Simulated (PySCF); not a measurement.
**Run report: FeO, EPR calculation**

System: FeO, multiplicity 5.
Method: UKS HF, IGLO-III on O, def2-TZVP-core on Fe, non-relativistic, mean-field spin-orbit, GIAO (PySCF 2.14.0).

The run did not end well.

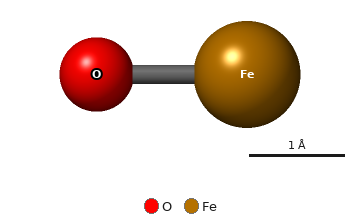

*The input geometry (ball-and-stick view, seen on its broad side). Sticks mark near contacts.*

Bond lengths as drawn: Fe–O 1.58 Å.

**The input**
```
{"job": {"kind": "epr", "xc": "HF"}, "charge": 0, "multiplicity": 5}
O      0.814837    -0.079888     0.007262
Fe    -0.765127    -0.007822    -0.029492
```

The first line tells a small driver script what to run in PySCF; the rest is the geometry in Å.

Launch command:
```bash
OMP_NUM_THREADS=1 python <driver script> task.json out
```

**Log**
```
starts in def2-SVP, energy above the lowest (Eh): 0.00000 0.00000
UKS, final grid
  cycle   1  E = -1310.55324802  |g| = 1.86e+01
  cycle   2  E = -1249.91801077  |g| = 1.14e+01
  cycle   3  E = -1296.40681009  |g| = 1.19e+01
  cycle   4  E = -1314.52874406  |g| = 8.15e+00
  cycle   5  E = -1335.09460088  |g| = 2.84e+00
  cycle   6  E = -1336.10524524  |g| = 1.46e+00
  cycle   7  E = -1336.84573990  |g| = 1.03e+00
  cycle   8  E = -1337.03183130  |g| = 6.73e-01
  cycle   9  E = -1337.16256404  |g| = 2.17e-01
  cycle  10  E = -1337.19358947  |g| = 9.33e-02
[... 160 cycles left out ...]
  cycle 111  E = -1337.21802807  |g| = 2.89e-02
  cycle 112  E = -1337.21769484  |g| = 2.72e-02
  cycle 113  E = -1337.21869061  |g| = 2.25e-02
  cycle 114  E = -1337.21841073  |g| = 2.38e-02
  cycle 115  E = -1337.21920681  |g| = 2.16e-02
  cycle 116  E = -1337.21777478  |g| = 2.62e-02
  cycle 117  E = -1337.21788578  |g| = 2.36e-02
  cycle 118  E = -1337.21800944  |g| = 2.23e-02
  cycle 119  E = -1337.21837197  |g| = 2.15e-02
  cycle 120  E = -1337.21841997  |g| = 2.20e-02
E = -1337.21841997 Eh   <S^2> = 6.0656 (exact 6.0000)
```

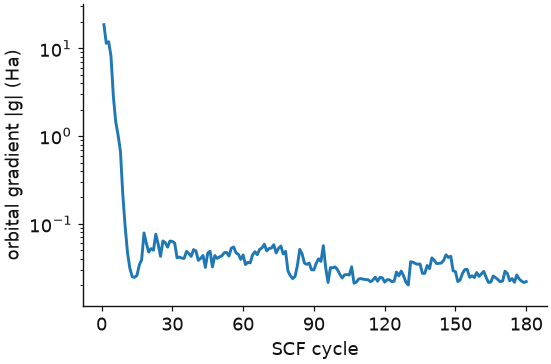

*Convergence of the self-consistent field: orbital gradient |g| against the SCF cycle.*

All cycles printed in the log are drawn one after another.

**Outcome**

```csv
quantity,value
outcome,not converged
total energy,−1337.218420 hartree
⟨S²⟩,6.066
hardware,"1 CPU thread, shared host"
wall time,22 s
peak memory,0.32 GiB
```

The run did not converge. At least one of its steps failed, so the values that rest on that step are not results.

Hardware used: one thread of Arm Neoverse V1. The machine was shared with other jobs.
